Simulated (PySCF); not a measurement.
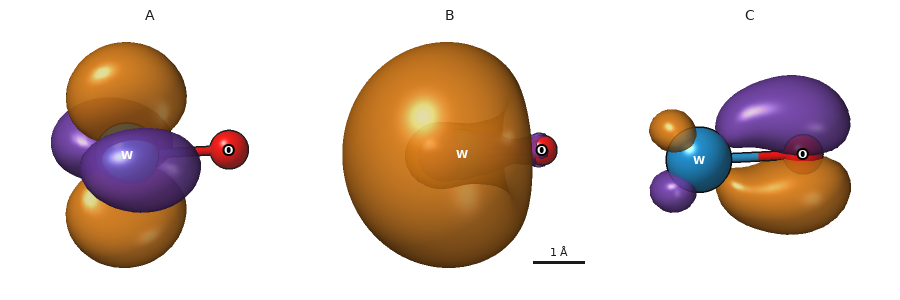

Figure. WO (triplet). Three frontier β-spin orbitals, each drawn at the value that holds 80 % of its norm (orange and purple are the two phases), in no order; of a degenerate pair one member is drawn.

⟨S²⟩ = 2.07, above the pure value of 2.00; core potentials replace the inner electrons of W.

Method: PySCF, PBE0/def2-TZVPPD, non-relativistic Hamiltonian with scalar-relativistic core potentials where named, at a bond length of 1.650 Å.

Name the orbitals and rank them from lowest to highest energy.

Orbital C: π, occupied in this spin, −11.48 eV; mainly on O (80 %).
Orbital B: σ, occupied in this spin, −5.69 eV; almost wholly on W.
Orbital A: δ, empty in this spin, −2.26 eV; almost wholly on W.
